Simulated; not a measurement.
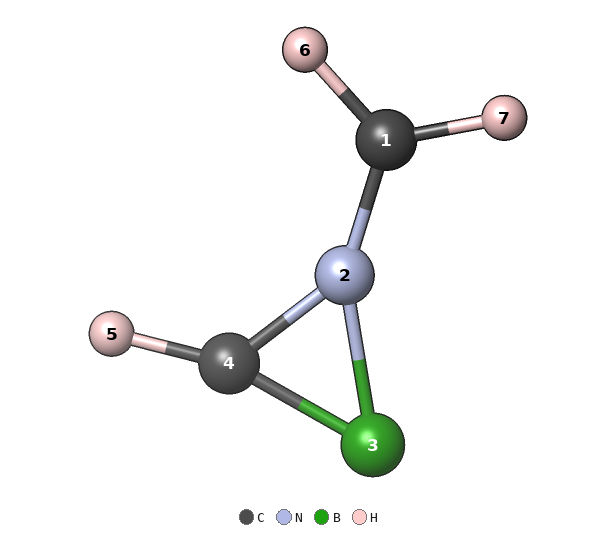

Atoms carry their numbers in the input. The species has charge −1 and is a spin singlet. The computed structure is the end point of a PBE-D4/def2-SVPD optimisation. No frequency run is at hand to confirm it as a minimum.

List the bonds and their lengths.

```csv
bond,length (Å)
C1–N2,1.313
C1–H6,1.105
C1–H7,1.102
N2–B3,1.582
N2–C4,1.346
B3–C4,1.500
C4–H5,1.103
```

Run time: the run behind this (7 atoms in its input) took 16 s on 2 threads of Arm Neoverse V2. The host was shared with other jobs. The program was a development build.
